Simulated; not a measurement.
The polonium ion Po⁶⁶⁺; electrons: [Ar]. Level of theory: Dirac Kohn-Sham, PBE, spin-unpolarised, spherical densities, finite nucleus. Computed with the in-house radial solver.

Wanted: the radial probability densities P² (large components) of 1s, 2p1/2, 3p1/2 and 2p3/2, each times its occupation.

1s: outer maximum at 0.00948 bohr, ⟨r⟩ = 0.0155 bohr, 0 nodes, eigenvalue −98.40 keV; 2p1/2: outer maximum at 0.0403 bohr, ⟨r⟩ = 0.0525 bohr, 0 nodes, eigenvalue −21.41 keV; 2p3/2: outer maximum at 0.0481 bohr, ⟨r⟩ = 0.0614 bohr, 0 nodes, eigenvalue −18.91 keV; 3p1/2: outer maximum at 0.139 bohr, ⟨r⟩ = 0.148 bohr, 1 node, eigenvalue −8402 eV.

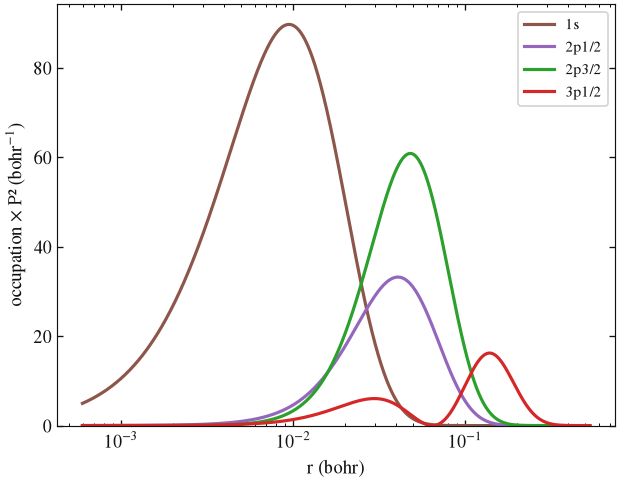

The run behind this took 0.06 s of wall time on one thread (processor not recorded).
